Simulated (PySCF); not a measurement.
C7H7BrO: NMR shielding calculation

System: C7H7BrO.
Method: GIAO PBE0/pcSseg-1 NMR shielding, non-relativistic, gas phase (PySCF 2.14.0).

The geometry comes from this level: GFN2-xTB. Figures and captions count atoms from 1; the log counts them from 0 in places.

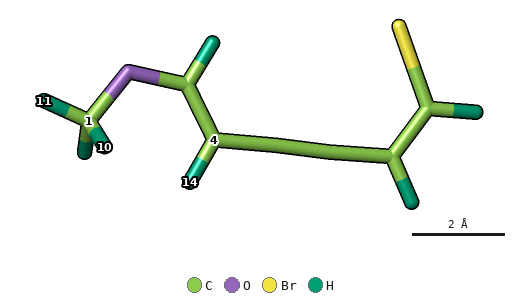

**Figure 1.** The input geometry (stick view, seen at a tilt; atoms are numbered from 1 in the order of the input).

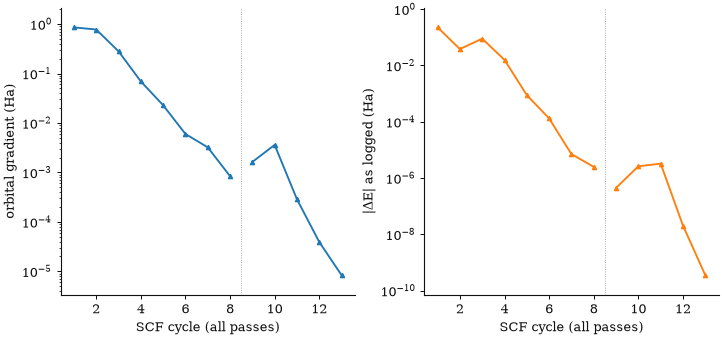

**Figure 2.** Convergence of the self-consistent field: orbital gradient and size of the energy change against the SCF cycle. The dotted line marks the change from a coarse to the final integration grid. The first 8 cycles use a coarse grid, the final grid takes over at cycle 9, and the field converges after 13 cycles in all.

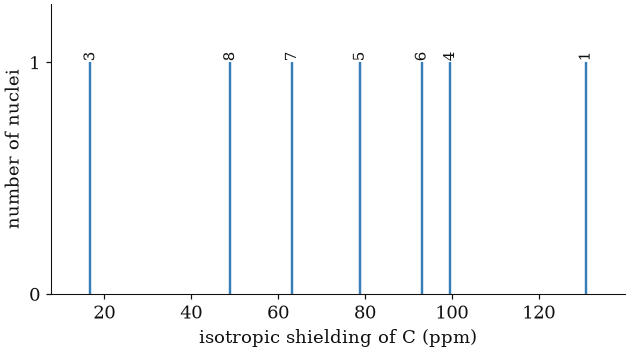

**Figure 3.** Isotropic shieldings of the carbon nuclei in this fixed geometry, labelled by atom number; shielding grows to the right, so chemical shift grows to the left. The least shielded is C3 (16.8 ppm), the most shielded C1 (130.8 ppm).

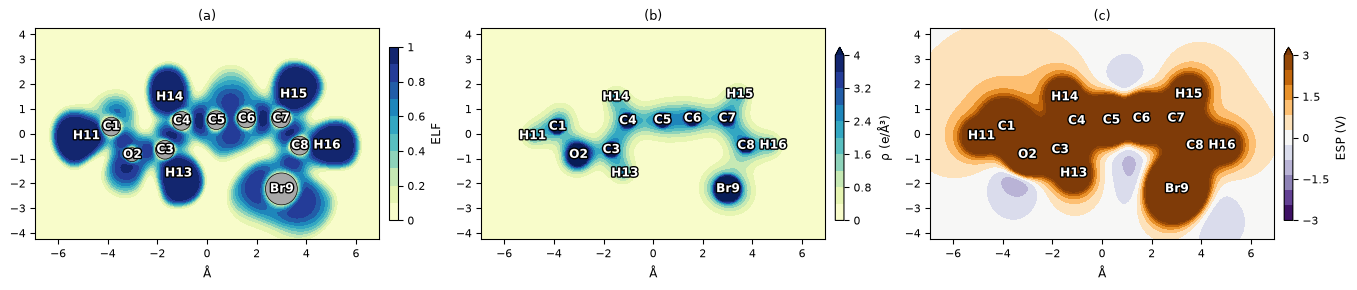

**Figure 4.** (a) ELF; (b) electron density; (c) molecular electrostatic potential on the plane of atoms C3, C4 and C5. Grey discs, where drawn, cover atomic cores. C–C (1.33 Å): ρ at the midpoint is about 2.3 e/Å³; the ELF peaks at about 0.90 between the atoms; a double or triple bond.

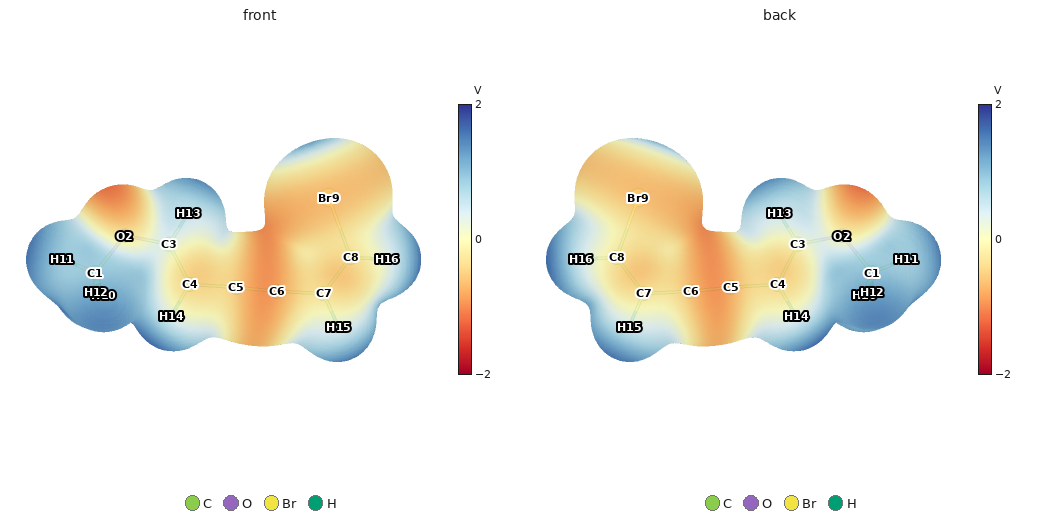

**Figure 5.** The electrostatic potential painted on the density surface at 0.004 e/bohr³, seen face on and from behind; the colour scale runs from red (negative) to blue (positive). A positive charge is drawn to the negative regions and a negative charge to the positive ones. Its dipole moment is 2.65 D.

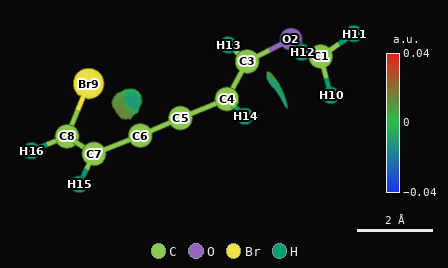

**Figure 6.** Non-covalent interaction (NCI) plot: the surface where the reduced density gradient is 0.5, for densities under 0.05 a.u., coloured by sign(λ₂)ρ; seen at an oblique angle.

The input that produced these results follows, with the program's output.

**Input file**
```
{"job": {"xc": "PBE0", "basis": "pcSseg-1", "kind": "nmr", "pop": true}, "charge": 0, "multiplicity": 1}
C      3.567660     0.036351    -0.334701
O      2.669374     1.083884    -0.047045
C      1.356844     0.797362    -0.016066
C      0.759427    -0.384514    -0.227006
C     -0.632297    -0.510832    -0.156506
C     -1.831958    -0.663356    -0.104421
C     -3.223598    -0.766161    -0.029333
C     -4.037816     0.254956     0.246725
Br    -3.406414     2.006184     0.579272
H      3.380375    -0.384281    -1.327778
H      4.562767     0.476541    -0.309023
H      3.501769    -0.759204     0.414270
H      0.778640     1.682550     0.213836
H      1.312288    -1.284146    -0.458423
H     -3.655085    -1.743441    -0.209249
H     -5.109574     0.167050     0.302360
```

The first line tells a small driver script what to run in PySCF; the rest is the geometry in Å.

Launch command:
```bash
OMP_NUM_THREADS=1 python <driver script> task.json out
```

**The program's output**
```
coarse grid: 66080 points
cycle   1  E = -2919.1326804438  dE =  2.264e-01  |g| = 8.564e-01  |ddm| = 4.212e+00
cycle   2  E = -2919.0943325892  dE =  3.835e-02  |g| = 7.737e-01  |ddm| = 1.173e+00
cycle   3  E = -2919.1842646132  dE = -8.993e-02  |g| = 2.819e-01  |ddm| = 8.684e-01
cycle   4  E = -2919.2000891158  dE = -1.582e-02  |g| = 6.928e-02  |ddm| = 2.451e-01
cycle   5  E = -2919.2009732505  dE = -8.841e-04  |g| = 2.288e-02  |ddm| = 7.299e-02
cycle   6  E = -2919.2011044268  dE = -1.312e-04  |g| = 5.996e-03  |ddm| = 2.454e-02
cycle   7  E = -2919.2011115191  dE = -7.092e-06  |g| = 3.219e-03  |ddm| = 8.100e-03
cycle   8  E = -2919.2011140088  dE = -2.490e-06  |g| = 8.415e-04  |ddm| = 2.888e-03
final grid: 140344 points
cycle   9  E = -2919.2011712875  dE =  4.480e-07  |g| = 1.630e-03  |ddm| = 3.946e-03
cycle  10  E = -2919.2011686705  dE =  2.617e-06  |g| = 3.605e-03  |ddm| = 4.136e-03
cycle  11  E = -2919.2011719203  dE = -3.250e-06  |g| = 2.868e-04  |ddm| = 2.853e-03
cycle  12  E = -2919.2011719408  dE = -2.043e-08  |g| = 3.921e-05  |ddm| = 3.081e-04
cycle  13  E = -2919.2011719411  dE = -3.529e-10  |g| = 8.383e-06  |ddm| = 3.678e-05
converged SCF energy = -2919.2011719411

GIAO shielding tensors (ppm)
atom      isotropic    diamagn.    paramagn.     s11        s22        s33       span
  0 C      130.808     244.818    -114.010    100.122    112.756    179.546     79.423
  1 O      198.195     394.042    -195.846     60.348    211.440    322.798    262.450
  2 C       16.799     256.729    -239.929    -89.718     39.926    100.190    189.908
  3 C       99.589     266.840    -167.251     21.103    109.594    168.070    146.967
  4 C       78.831     251.072    -172.241     14.608     16.440    205.445    190.837
  5 C       93.059     255.720    -162.661     15.273     30.841    233.064    217.791
  6 C       63.185     260.991    -197.806    -43.053     80.965    151.643    194.696
  7 C       48.970     252.388    -203.418    -49.376     68.140    128.146    177.522
  8 Br    2084.804    3125.508   -1040.704   1476.585   2050.889   2726.939   1250.354
  9 H       28.160      28.582      -0.423     25.099     26.109     33.272      8.173
 10 H       27.514      26.067       1.447     23.568     25.954     33.019      9.450
 11 H       28.159      28.818      -0.659     25.095     26.118     33.265      8.170
 12 H       24.280      32.597      -8.317     20.527     23.752     28.561      8.035
 13 H       26.713      33.678      -6.965     22.526     27.445     30.169      7.643
 14 H       25.399      28.653      -3.253     22.206     25.693     28.299      6.094
 15 H       25.319      27.995      -2.676     20.632     25.374     29.950      9.318
```

**Summary**

```json
{"quantity": "outcome", "value": "converged"}
{"quantity": "total energy", "value": "−2919.201172 hartree"}
{"quantity": "HOMO", "value": "−6.02 eV"}
{"quantity": "LUMO", "value": "−1.29 eV"}
{"quantity": "dipole moment", "value": "2.65 D"}
{"quantity": "isotropic shielding, C", "value": "16.8 to 130.8 ppm"}
{"quantity": "isotropic shielding, O", "value": "198.2 ppm"}
{"quantity": "isotropic shielding, Br", "value": "2084.8 ppm"}
{"quantity": "isotropic shielding, H", "value": "24.3 to 28.2 ppm"}
{"quantity": "hardware", "value": "1 CPU thread, shared host"}
{"quantity": "wall time", "value": "44 s"}
{"quantity": "peak memory", "value": "1 GiB"}
```

**Remarks**

Spin–orbit coupling is left out, which matters for the heavy atoms.

Hardware: one thread of AMD EPYC 7B13. The machine was shared with other jobs.
